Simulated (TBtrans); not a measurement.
# Eigenchannels: Al chain with one N atom in line

The transmission of an Al chain with one N atom in line is taken apart here into eigenchannels, independent ways through the junction (PBE in SIESTA and TBtrans, DZP basis). They are numbered by size at each energy, so that one number can stand for different waves at different energies. Both spins are treated alike.

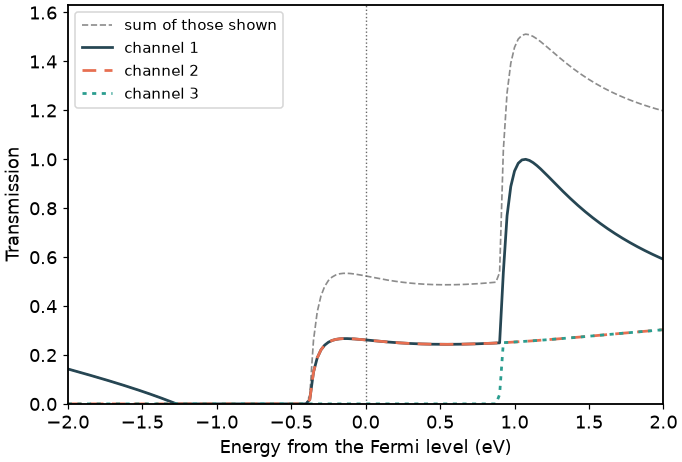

At the Fermi level channel 1, channel 2 and channel 3 pass 0.26, 0.26 and 0.00 of an electron wave for each spin. In this window channel 2 passes more than a tenth only from −0.35 eV on. The leads are straight, evenly spaced chains, which a free chain of such atoms needn't be.

Values given without a source come from calculations.

Run time: 5.3 s on 1 thread of Intel Xeon Platinum 8259CL at 2.50GHz (Skylake/Cascade Lake), shared host (TBtrans, transmission, PBE, Al12N, 13 atoms, k-mesh 1×1×2, basis DZP, transverse mesh 1×1). The earlier runs whose files it reads are not counted.
